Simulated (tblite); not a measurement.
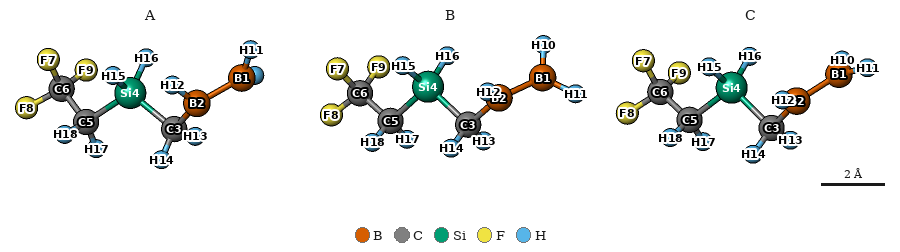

3 geometries from one relaxation of C3H9B2F3Si, in shuffled order. The picture is a ball-and-stick view, seen at a tilt.

All numbers below come from tblite 0.8.0, GFN2-xTB geometry optimisation, gas phase. 

Put them in the order of the run, from the start to the converged end.

Answer. A, C, B. They are steps 0, 40, 152, at +1.215 eV, +0.253 eV relative to the last. The energy falls by 1.215 eV in 152 geometry steps. H11 moves most after the best rigid fit: 1.80 Å. By element the largest moves are H 1.80 Å, F 0.48 Å, C 0.39 Å, Si 0.25 Å, B 0.21 Å. Near-neighbour distances that change, for instance: Si4–C5 1.859 → 1.920 Å, C6–F7 1.396 → 1.345 Å, B1–B2 1.670 → 1.623 Å, C5–C6 1.532 → 1.492 Å. Bond angles that change, for instance: F8–C6–F9 114.3° → 105.6°, C3–Si4–H15 104.4° → 112.8°, C5–C6–F7 105.0° → 112.8°. Among other motions, groups turn about Si4–C5 by about 20°. The run took 2 s on 1 thread of Arm Neoverse N1 (shared host).
